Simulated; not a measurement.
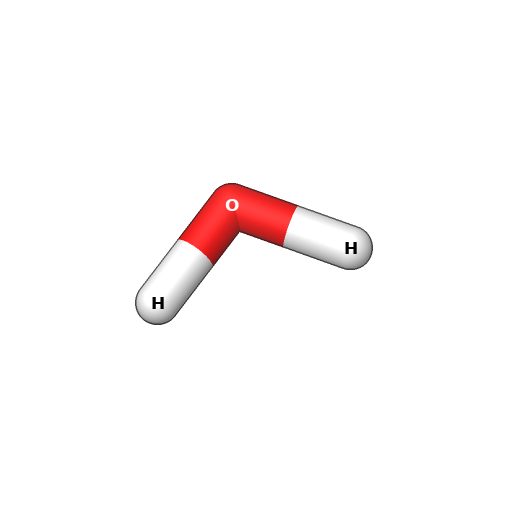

Every bond is drawn as one stick, whatever its order.

The computed structure is the end point of a PBE0-D4/def2-TZVP optimisation.

Identify the structure.

It has 3 atoms: 2 hydrogen and 1 oxygen (H2O). This geometry has C2v symmetry. Coordination: 1 O bent.

The parts below concern this one geometry. Atoms keep their numbers from picture to picture.

**Vibrations**

Harmonic vibrations computed with RKS PBE0-D4/def2-TZVP at a stationary point of the same level.

Question: List the wavenumbers.

Answer: 3 modes: 1623, 3852, 3960 cm⁻¹.

**Electronic properties**

Method: RKS PBE0-D4/def2-TZVPP.

Predict the main results.

- HOMO energy (Kohn–Sham orbital): −8.90 eV
- LUMO energy (Kohn–Sham orbital): 0.85 eV
- HOMO–LUMO gap: 9.75 eV

**Dipole moment**

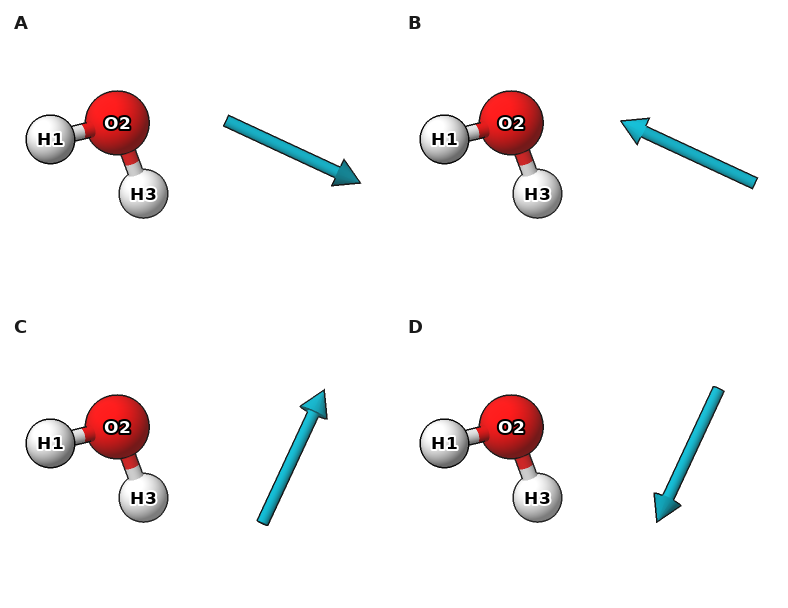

The same molecule four times, each with an arrow. Level of theory: RKS PBE0-D4/def2-TZVP.

Question: Which arrow points along the dipole moment, from the negative to the positive end?

Answer: D. The dipole moment is 2.07 D; it points from the side of O2 to the side of H1, H3 (the outermost atoms at the two ends).

**Charges**

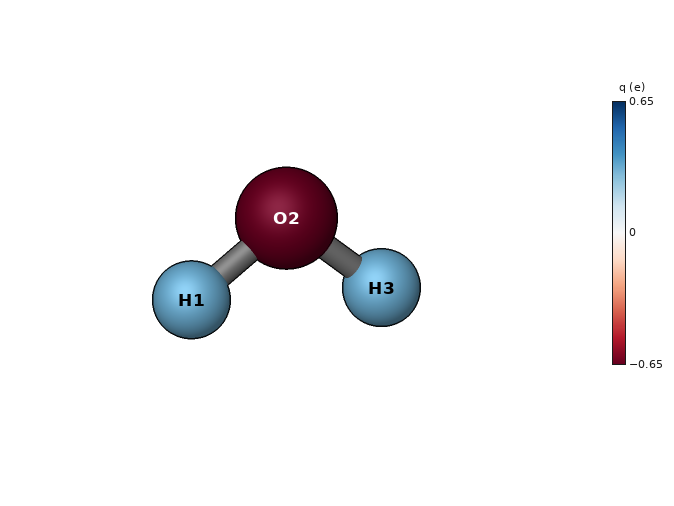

Atoms are coloured by their Mulliken charges. Properties computed with RKS PBE0-D4/def2-TZVP.

Give the Mulliken charges atom by atom.

| atom | value (e) |
| --- | --- |
| H1 | 0.32 |
| O2 | −0.65 |
| H3 | 0.32 |

Mulliken values depend strongly on the basis set and can even reverse the polarity of a bond.

Run time: the PBE0-D4/def2-TZVP vibrational analysis behind this (3 atoms in its input) needed 0.66 s of wall time on 4 threads of AMD EPYC 7R13. Command: `dft run in.yaml --threads 4 --pin off --events-out ev --progress --plain --max-ram 46080MiB --backend cpu`. The host was shared, and the program was a development build.
